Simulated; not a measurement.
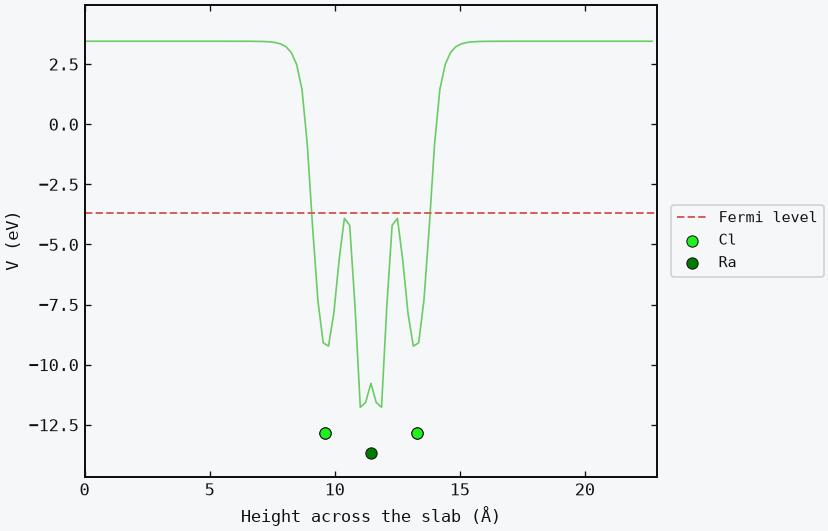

Plane-averaged electrostatic potential energy of an electron across the slab; circles at the bottom mark the heights of the atoms.

This input was run:

```
crystal:
  lattice:
    - [4.9187440444, 0.0, 0.0]
    - [-2.4593720222, 4.2597572971, 0.0]
    - [0.0, 0.0, 22.8973843381]
  atoms:
    - { symbol: Cl, position: [0.3333333333, 0.6666666667, 0.4198706435] }
    - { symbol: Cl, position: [0.6666666667, 0.3333333333, 0.4198913476] }
    - { symbol: Ra, position: [0.0, 0.0, 0.4999995654] }
    - { symbol: Cl, position: [0.3333333333, 0.6666666667, 0.5801073012] }
    - { symbol: Cl, position: [0.6666666667, 0.3333333333, 0.5801311424] }
basis:
  ecutwfc: 600
  ecutrho_ratio: 5
kpoints:
  mp_grid: { grid: [6, 6, 1] }
  band_path:
    path:
      - [0.5, 0, 0]
      - [0, 0, 0]
      - [0.3333333333333, 0.3333333333333, 0]
      - [0.5, 0, 0]
    npoints: 12
hamiltonian:
  xc: pbe
  dispersion: d3bj
scf:
  occupations: { method: gaussian, width: 0.05 }
  n_extra_bands: 32
output:
  forces: true
  eigenvalues: true
  populations: true
  fatbands: true
magnetization:
  noncollinear: true
  spin_orbit: true
efield:
  axis: 3
  dipole_correction: true
  ramp_width: 0.04
```

Command:
```bash
dft run input.yaml --threads 2 --pin off --max-ram 4096MiB --backend cpu --events-out ev --progress --plain --runs-dir out
```

Read off the work function of each face.

Answer. The work function is 7.15 eV, the same on both faces. The two vacuum levels agree, so the slab has no net dipole along its normal.

How thick are slab and vacuum?

Answer. The outermost atoms are 3.7 Å apart, which leaves 19.2 Å of vacuum in a cell 22.9 Å high.

Timing: the PBE+D3(BJ) single point with spin-orbit coupling behind this (5 atoms in its input) needed 13 min (wall time) on 2 threads of Arm Neoverse V1, with a peak memory of 3.8 GiB. The host was shared, and the program was a development build.
